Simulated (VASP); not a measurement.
**Geometry relaxation, with input and output: Ta$_{2}$NO (part 1 of 10)**

- system: Ta$_{2}$NO (defect cell, 32 atoms in the cell)
- method: Kohn-Sham DFT of a periodic cell, PBE, VASP PAW PBE potentials, recommended (VASP 6.6.1)

The run did not end well.

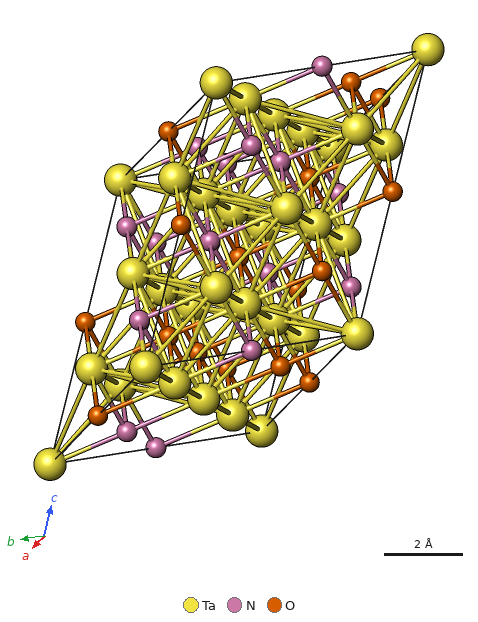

Fig. 1: The input geometry (ball-and-stick view of the cell of the calculation, seen at an oblique angle). An atom can appear more than once, as a periodic image.

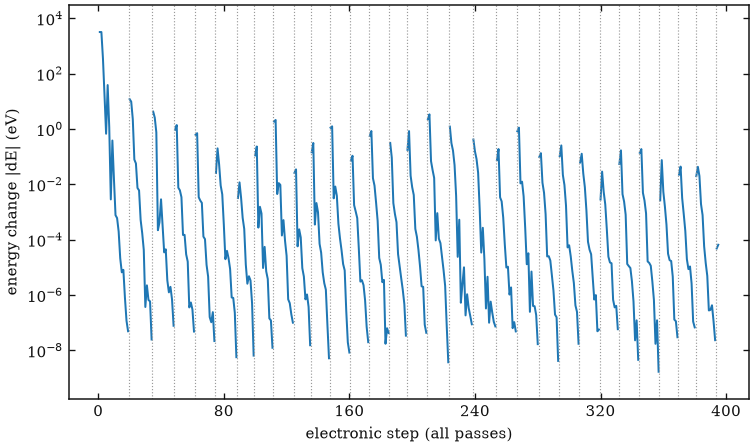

Fig. 2: Convergence of the self-consistent field: energy change |dE| against the electronic step. Each stretch between dotted lines is the SCF of one geometry step of a relaxation. The 31 ionic steps take 2 to 19 electronic steps each. The density is held fixed in the first few steps, and dE rises again when its update begins.

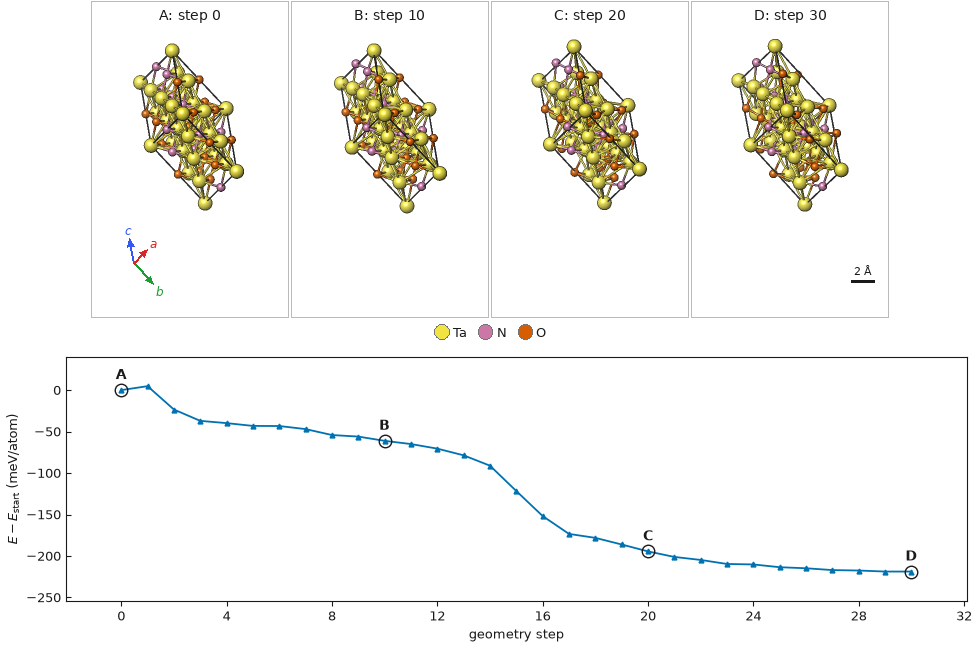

Fig. 3: Frames of the relaxation (ball-and-stick view of the cell of the calculation (origin shifted), seen at an oblique angle) above the curves, on which the letters mark them (steps are counted from 0).

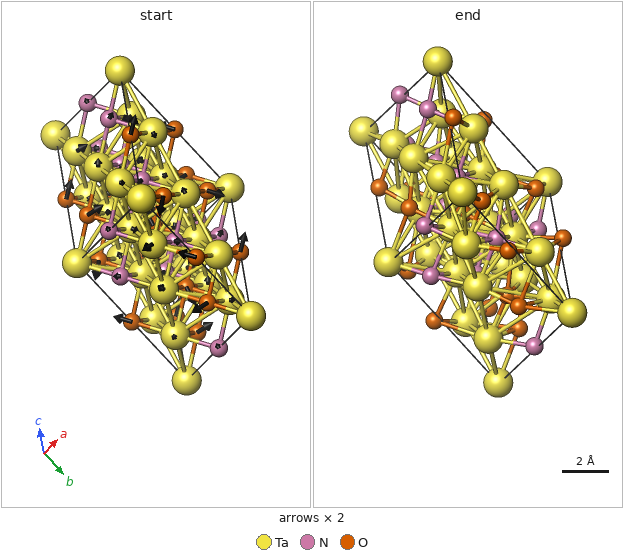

Fig. 4: Before (left) and after (right) the relaxation, at one scale (ball-and-stick view of the cell of the calculation (origin shifted), seen at an oblique angle). The black arrows give the displacements (without the part carried along by the change of the cell), magnified 2 times. The run was cut off at its time limit before the relaxation converged, so the last structure is only a point on the way. Over 30 geometry steps the energy falls by 219 meV per atom. The largest force component goes from 0.99 to 0.22 eV/Å. The largest moves relative to the cell, 0.48 Å, are those of O30 and O31. Largest moves by element: O 0.48 Å, Ta 0.31 Å, N 0.18 Å. Cell: a 7.621 → 7.918 Å (+3.9 %), b = c 7.621 → 7.660 Å (+0.5 %), α 109.5° → 112.8°, β 109.5° → 107.2°, γ 109.5° → 107.2°. Volume +6.2 %. Among the contacts that change: Ta6–Ta12 3.111 → 3.706 Å, Ta14–O25 2.200 → 2.744 Å, Ta4–Ta14 3.111 → 3.576 Å, Ta11–O28 2.200 → 2.631 Å. Among the angles that change: Ta1–O31–Ta3 180.0° → 145.5°, Ta14–O28–Ta16 180.0° → 149.8°, Ta10–O25–Ta13 180.0° → 150.9°. (Atoms are counted from 1 in the order of the input.)

The input and output of the run follow.

## INCAR
```
PREC     = Accurate       # precision mode
ENCUT    = 600            # plane-wave cutoff, eV
EDIFF    = 1E-7           # SCF threshold, eV
ISMEAR   = 1              # smearing method
SIGMA    = 0.2            # smearing width, eV
LREAL    = F              # projectors in reciprocal space
LASPH    = T              # aspherical terms in the spheres
NELM     = 60             # most SCF steps
ALGO     = Normal         # electronic algorithm
ISIF     = 3              # what is computed and relaxed
LWAVE    = F              # write WAVECAR
LCHARG   = F              # write CHGCAR
GGA      = PE             # functional
IBRION   = 2              # ionic algorithm
NSW      = 40             # ionic steps
EDIFFG   = -0.01          # ionic threshold
KPAR     = 8
```

## KPOINTS
```
regular mesh
0
Gamma
  5 5 5
```

## POSCAR
```
Ta2NO
1.0
   -4.4000000000      4.4000000000      4.4000000000
    4.4000000000     -4.4000000000      4.4000000000
    4.4000000000      4.4000000000     -4.4000000000
Ta N O
16 8 8
Direct
    0.0000000000      0.2500000000      0.7500000000
    0.0000000000      0.5000000000      0.5000000000
    0.0000000000      0.7500000000      0.2500000000
    0.2500000000      0.0000000000      0.7500000000
    0.0000000000      0.0000000000      0.0000000000
    0.2500000000      0.2500000000      0.5000000000
    0.2500000000      0.5000000000      0.2500000000
    0.5000000000      0.7500000000      0.7500000000
    0.2500000000      0.7500000000      0.0000000000
    0.5000000000      0.0000000000      0.5000000000
    0.5000000000      0.2500000000      0.2500000000
    0.7500000000      0.5000000000      0.7500000000
    0.5000000000      0.5000000000      0.0000000000
    0.7500000000      0.7500000000      0.5000000000
    0.7500000000      0.0000000000      0.2500000000
    0.7500000000      0.2500000000      0.0000000000
    0.7500000000      0.7500000000      0.0000000000
    0.7500000000      0.0000000000      0.7500000000
    0.7500000000      0.2500000000      0.5000000000
    0.0000000000      0.5000000000      0.0000000000
    0.0000000000      0.7500000000      0.7500000000
    0.2500000000      0.0000000000      0.2500000000
    0.2500000000      0.5000000000      0.7500000000
    0.2500000000      0.7500000000      0.5000000000
    0.5000000000      0.7500000000      0.2500000000
    0.5000000000      0.0000000000      0.0000000000
    0.5000000000      0.2500000000      0.7500000000
    0.7500000000      0.5000000000      0.2500000000
    0.5000000000      0.5000000000      0.5000000000
    0.0000000000      0.2500000000      0.2500000000
    0.0000000000      0.0000000000      0.5000000000
    0.2500000000      0.2500000000      0.0000000000
```

Launch command:
```bash
cat potpaw_PBE.64/Ta_pv/POTCAR potpaw_PBE.64/N/POTCAR potpaw_PBE.64/O/POTCAR > POTCAR
mpirun -np 8 vasp_std > vasp.out
```

## OSZICAR
```
N       E                     dE             d eps       ncg     rms          rms(c)
DAV:   1     0.318381773827E+04    0.31838E+04   -0.15649E+05  8540   0.200E+03
DAV:   2     0.142957755719E+01   -0.31824E+04   -0.30765E+04  8740   0.587E+02
DAV:   3    -0.345867250108E+03   -0.34730E+03   -0.33678E+03 10144   0.173E+02
DAV:   4    -0.361898002937E+03   -0.16031E+02   -0.15227E+02 10416   0.314E+01
DAV:   5    -0.362569892749E+03   -0.67189E+00   -0.65153E+00 10432   0.481E+00    0.892E+01
DAV:   6    -0.323994002750E+03    0.38576E+02   -0.25454E+02 10514   0.403E+01    0.417E+01
DAV:   7    -0.322828506925E+03    0.11655E+01   -0.15019E+01 10304   0.123E+01    0.224E+01
DAV:   8    -0.322831345388E+03   -0.28385E-02   -0.44277E+00 10568   0.834E+00    0.387E+00
DAV:   9    -0.322449997252E+03    0.38135E+00   -0.16064E+00 10464   0.464E+00    0.120E+00
DAV:  10    -0.322434585499E+03    0.15412E-01   -0.18291E-01 10488   0.136E+00    0.631E-01
DAV:  11    -0.322433822362E+03    0.76314E-03   -0.35728E-02 10736   0.647E-01    0.364E-01
DAV:  12    -0.322433221696E+03    0.60067E-03   -0.59911E-03 10600   0.316E-01    0.161E-01
DAV:  13    -0.322433026390E+03    0.19531E-03   -0.22514E-03 10776   0.176E-01    0.577E-02
DAV:  14    -0.322433005317E+03    0.21073E-04   -0.33053E-04 10656   0.756E-02    0.316E-02
DAV:  15    -0.322432998744E+03    0.65729E-05   -0.49411E-05 10728   0.247E-02    0.211E-02
DAV:  16    -0.322432990668E+03    0.80759E-05   -0.33126E-05 10640   0.163E-02    0.644E-03
DAV:  17    -0.322432989874E+03    0.79445E-06   -0.24171E-06 10672   0.609E-03    0.270E-03
DAV:  18    -0.322432989757E+03    0.11708E-06   -0.55147E-07  8760   0.293E-03    0.146E-03
DAV:  19    -0.322432989708E+03    0.48738E-07   -0.11664E-07  5912   0.125E-03
   1 F= -.32243299E+03 E0= -.32243370E+03  d E =-.322433E+03
       N       E                     dE             d eps       ncg     rms          rms(c)
DAV:   1    -0.334371969080E+03   -0.11939E+02   -0.66379E+02  8860   0.995E+01    0.343E+01
DAV:   2    -0.324669607140E+03    0.97024E+01   -0.45117E+01  8562   0.211E+01    0.146E+01
DAV:   3    -0.322401026297E+03    0.22686E+01   -0.85496E+00 10312   0.101E+01    0.289E+00
DAV:   4    -0.322322965689E+03    0.78061E-01   -0.20158E+00 10688   0.506E+00    0.183E+00
DAV:   5    -0.322266358832E+03    0.56607E-01   -0.34576E-01 10480   0.204E+00    0.115E+00
DAV:   6    -0.322273707667E+03   -0.73488E-02   -0.47772E-02 11112   0.806E-01    0.882E-01
DAV:   7    -0.322279715576E+03   -0.60079E-02   -0.14774E-02 10672   0.491E-01    0.323E-01
DAV:   8    -0.322280232947E+03   -0.51737E-03   -0.78390E-03 11208   0.354E-01    0.124E-01
DAV:   9    -0.322280060628E+03    0.17232E-03   -0.19667E-03 10616   0.187E-01    0.709E-02
DAV:  10    -0.322280018020E+03    0.42608E-04   -0.48955E-04 10864   0.810E-02    0.372E-02
DAV:  11    -0.322280018387E+03   -0.36661E-06   -0.73797E-05 11088   0.294E-02    0.205E-02
DAV:  12    -0.322280020607E+03   -0.22203E-05   -0.20740E-05 10688   0.184E-02    0.820E-03
DAV:  13    -0.322280021265E+03   -0.65754E-06   -0.68846E-06 10720   0.103E-02    0.397E-03
DAV:  14    -0.322280020679E+03    0.58581E-06   -0.69515E-07  8704   0.299E-03    0.145E-03
DAV:  15    -0.322280020704E+03   -0.24502E-07   -0.22076E-07  6800   0.157E-03
   2 F= -.32228002E+03 E0= -.32228597E+03  d E =0.152969E+00
       N       E                     dE             d eps       ncg     rms          rms(c)
DAV:   1    -0.326496026191E+03   -0.42160E+01   -0.17659E+02  8732   0.483E+01    0.185E+01
DAV:   2    -0.323930315269E+03    0.25657E+01   -0.13201E+01  8780   0.116E+01    0.778E+00
DAV:   3    -0.323178391545E+03    0.75192E+00   -0.25511E+00 10064   0.549E+00    0.106E+00
DAV:   4    -0.323178610505E+03   -0.21896E-03   -0.19520E-01 10664   0.164E+00    0.961E-01
DAV:   5    -0.323178191402E+03    0.41910E-03   -0.31707E-02 10584   0.804E-01    0.716E-01
DAV:   6    -0.323181046355E+03   -0.28550E-02   -0.10687E-02 10672   0.392E-01    0.320E-01
DAV:   7    -0.323181361838E+03   -0.31548E-03   -0.51459E-03 10760   0.322E-01    0.109E-01
DAV:   8    -0.323181327319E+03    0.34519E-04   -0.21833E-03 10664   0.191E-01    0.645E-02
DAV:   9    -0.323181282632E+03    0.44687E-04   -0.27962E-04 10640   0.661E-02    0.365E-02
DAV:  10    -0.323181279254E+03    0.33781E-05   -0.11799E-04 10480   0.351E-02    0.215E-02
DAV:  11    -0.323181280495E+03   -0.12406E-05   -0.20640E-05 10616   0.157E-02    0.107E-02
DAV:  12    -0.323181278532E+03    0.19629E-05   -0.40728E-06 10760   0.833E-03    0.577E-03
DAV:  13    -0.323181277842E+03    0.68915E-06   -0.29810E-06  9408   0.503E-03    0.240E-03
DAV:  14    -0.323181277766E+03    0.76911E-07   -0.50173E-07  8272   0.229E-03
   3 F= -.32318128E+03 E0= -.32318621E+03  d E =-.748288E+00
       N       E                     dE             d eps       ncg     rms          rms(c)
DAV:   1    -0.322235905062E+03    0.94537E+00   -0.12936E+02  8532   0.368E+01    0.339E+00
DAV:   2    -0.323620914494E+03   -0.13850E+01   -0.14980E+01  8636   0.113E+01    0.214E+00
DAV:   3    -0.323628446667E+03   -0.75322E-02   -0.51536E-01 10808   0.205E+00    0.115E+00
DAV:   4    -0.323622386716E+03    0.60600E-02   -0.93967E-02 10968   0.994E-01    0.524E-01
DAV:   5    -0.323618965538E+03    0.34212E-02   -0.25001E-02 10720   0.710E-01    0.244E-01
DAV:   6    -0.323619112315E+03   -0.14678E-03   -0.62563E-03 10784   0.284E-01    0.132E-01
DAV:   7    -0.323618963753E+03    0.14856E-03   -0.13014E-03 10664   0.159E-01    0.831E-02
DAV:   8    -0.323618934378E+03    0.29375E-04   -0.43923E-04 10488   0.696E-02    0.500E-02
DAV:   9    -0.323618950381E+03   -0.16003E-04   -0.11639E-04 10304   0.407E-02    0.151E-02
DAV:  10    -0.323618950734E+03   -0.35335E-06   -0.18937E-05 10856   0.190E-02    0.760E-03
DAV:  11    -0.323618950201E+03    0.53324E-06   -0.53612E-06 10400   0.905E-03    0.385E-03
DAV:  12    -0.323618950499E+03   -0.29817E-06   -0.14132E-06  9776   0.424E-03    0.154E-03
DAV:  13    -0.323618950546E+03   -0.47556E-07   -0.16877E-07  6352   0.192E-03
   4 F= -.32361895E+03 E0= -.32362164E+03  d E =-.437673E+00
       N       E                     dE             d eps       ncg     rms          rms(c)
DAV:   1    -0.323004906501E+03    0.61404E+00   -0.66083E+01  8532   0.263E+01    0.274E+00
DAV:   2    -0.323707652970E+03   -0.70275E+00   -0.76674E+00  8652   0.821E+00    0.177E+00
DAV:   3    -0.323711068751E+03   -0.34158E-02   -0.27679E-01 10896   0.164E+00    0.937E-01
DAV:   4    -0.323708493125E+03    0.25756E-02   -0.56470E-02 10592   0.756E-01    0.413E-01
DAV:   5    -0.323706363978E+03    0.21291E-02   -0.14418E-02 10664   0.549E-01    0.184E-01
DAV:   6    -0.323706492320E+03   -0.12834E-03   -0.36123E-03 10768   0.207E-01    0.966E-02
DAV:   7    -0.323706388195E+03    0.10412E-03   -0.72096E-04 10696   0.119E-01    0.575E-02
DAV:   8    -0.323706376013E+03    0.12182E-04   -0.29305E-04 10456   0.535E-02    0.340E-02
DAV:   9    -0.323706380616E+03   -0.46033E-05   -0.74132E-05 10504   0.335E-02    0.137E-02
DAV:  10    -0.323706380774E+03   -0.15800E-06   -0.21201E-05 10728   0.178E-02    0.753E-03
DAV:  11    -0.323706380878E+03   -0.10319E-06   -0.46619E-06 10416   0.864E-03    0.291E-03
DAV:  12    -0.323706381116E+03   -0.23878E-06   -0.10025E-06  9752   0.318E-03    0.122E-03
DAV:  13    -0.323706381138E+03   -0.21588E-07   -0.13920E-07  5808   0.149E-03
   5 F= -.32370638E+03 E0= -.32371047E+03  d E =-.525103E+00
       N       E                     dE             d eps       ncg     rms          rms(c)
DAV:   1    -0.323680862856E+03    0.25518E-01   -0.71486E+01  8604   0.288E+01    0.539E+00
DAV:   2    -0.323879458733E+03   -0.19860E+00   -0.59984E+00  8930   0.733E+00    0.218E+00
DAV:   3    -0.323826853334E+03    0.52605E-01   -0.44595E-01 10618   0.247E+00    0.871E-01
DAV:   4    -0.323817827641E+03    0.90257E-02   -0.13322E-01 10648   0.147E+00    0.459E-01
DAV:   5    -0.323813498868E+03    0.43288E-02   -0.27759E-02 10448   0.667E-01    0.284E-01
DAV:   6    -0.323813846356E+03   -0.34749E-03   -0.59954E-03 10984   0.255E-01    0.218E-01
DAV:   7    -0.323813865957E+03   -0.19601E-04   -0.12378E-03 10592   0.148E-01    0.138E-01
DAV:   8    -0.323813905224E+03   -0.39267E-04   -0.97764E-04 10392   0.109E-01    0.605E-02
DAV:   9    -0.323813883871E+03    0.21353E-04   -0.19598E-04 10416   0.531E-02    0.270E-02
DAV:  10    -0.323813875153E+03    0.87178E-05   -0.55575E-05 10416   0.270E-02    0.129E-02
DAV:  11    -0.323813874343E+03    0.81034E-06   -0.17896E-05 10424   0.146E-02    0.678E-03
DAV:  12    -0.323813875123E+03   -0.78003E-06   -0.66490E-06 10336   0.783E-03    0.448E-03
DAV:  13    -0.323813874897E+03    0.22602E-06   -0.74920E-07  9184   0.312E-03    0.264E-03
DAV:  14    -0.323813874902E+03   -0.56352E-08   -0.75691E-07  8392   0.229E-03
   6 F= -.32381387E+03 E0= -.32381847E+03  d E =-.107494E+00
       N       E                     dE             d eps       ncg     rms          rms(c)
DAV:   1    -0.323810693817E+03    0.31811E-02   -0.41439E+00  8532   0.687E+00    0.129E+00
DAV:   2    -0.323822402709E+03   -0.11709E-01   -0.34886E-01  9110   0.177E+00    0.514E-01
DAV:   3    -0.323819167414E+03    0.32353E-02   -0.25853E-02 10600   0.613E-01    0.213E-01
DAV:   4    -0.323818555723E+03    0.61169E-03   -0.80287E-03 10642   0.363E-01    0.112E-01
DAV:   5    -0.323818311852E+03    0.24387E-03   -0.16004E-03 10376   0.163E-01    0.745E-02
DAV:   6    -0.323818324359E+03   -0.12507E-04   -0.34862E-04 10800   0.647E-02    0.569E-02
DAV:   7    -0.323818321817E+03    0.25420E-05   -0.85866E-05 10496   0.383E-02    0.344E-02
DAV:   8    -0.323818317080E+03    0.47371E-05   -0.53684E-05 10448   0.268E-02    0.136E-02
DAV:   9    -0.323818313743E+03    0.33373E-05   -0.12433E-05 10472   0.133E-02    0.621E-03
DAV:  10    -0.323818313251E+03    0.49172E-06   -0.28015E-06 10488   0.654E-03    0.321E-03
DAV:  11    -0.323818313245E+03    0.64210E-08   -0.96065E-07  8792   0.330E-03
   7 F= -.32381831E+03 E0= -.32382281E+03  d E =-.111932E+00
       N       E                     dE             d eps       ncg     rms          rms(c)
DAV:   1    -0.323707265057E+03    0.11105E+00   -0.34780E+01  8532   0.191E+01    0.135E+00
DAV:   2    -0.323939120790E+03   -0.23186E+00   -0.24708E+00  9286   0.462E+00    0.730E-01
DAV:   3    -0.323939392671E+03   -0.27188E-03   -0.87710E-02 10856   0.877E-01    0.512E-01
DAV:   4    -0.323937853657E+03    0.15390E-02   -0.15163E-02 10984   0.414E-01    0.299E-01
DAV:   5    -0.323936976602E+03    0.87705E-03   -0.65216E-03 10416   0.320E-01    0.114E-01
DAV:   6    -0.323936986020E+03   -0.94179E-05   -0.16706E-03 10520   0.161E-01    0.698E-02
DAV:   7    -0.323936931476E+03    0.54544E-04   -0.33116E-04 10424   0.784E-02    0.409E-02
DAV:   8    -0.323936924342E+03    0.71341E-05   -0.72572E-05 10496   0.306E-02    0.261E-02
DAV:   9    -0.323936920580E+03    0.37613E-05   -0.35603E-05 10256   0.216E-02    0.100E-02
DAV:  10    -0.323936920439E+03    0.14183E-06   -0.11252E-05 10680   0.130E-02    0.414E-03
DAV:  11    -0.323936920559E+03   -0.11996E-06   -0.17136E-06 10392   0.549E-03    0.192E-03
DAV:  12    -0.323936920546E+03    0.12311E-07   -0.34076E-07  7536   0.244E-03
   8 F= -.32393692E+03 E0= -.32393982E+03  d E =-.118607E+00
       N       E                     dE             d eps       ncg     rms          rms(c)
DAV:   1    -0.322073138242E+03    0.18638E+01   -0.31307E+02  8532   0.575E+01    0.477E+00
DAV:   2    -0.324182799836E+03   -0.21097E+01   -0.22599E+01  9146   0.140E+01    0.255E+00
DAV:   3    -0.324187241271E+03   -0.44414E-02   -0.84020E-01 10880   0.253E+00    0.172E+00
DAV:   4    -0.324176249097E+03    0.10992E-01   -0.18276E-01 10792   0.134E+00    0.837E-01
DAV:   5    -0.324166738109E+03    0.95110E-02   -0.62691E-02 10424   0.997E-01    0.368E-01
DAV:   6    -0.324166597255E+03    0.14085E-03   -0.18535E-02 10536   0.488E-01    0.224E-01
DAV:   7    -0.324166091249E+03    0.50601E-03   -0.36459E-03 10440   0.245E-01    0.138E-01
DAV:   8    -0.324166001064E+03    0.90185E-04   -0.95023E-04 10336   0.950E-02    0.856E-02
DAV:   9    -0.324165975264E+03    0.25800E-04   -0.30340E-04 10464   0.626E-02    0.319E-02
DAV:  10    -0.324165975957E+03   -0.69282E-06   -0.66208E-05 10544   0.341E-02    0.123E-02
DAV:  11    -0.324165975451E+03    0.50545E-06   -0.15015E-05 10424   0.174E-02    0.664E-03
```

The PBE cell relaxation behind this (32 atoms in its input) was stopped at its time limit after 2.5 h of wall time on 8 MPI ranks of Intel Xeon 6975P-C (Granite Rapids). The host was shared, so the time is rough.
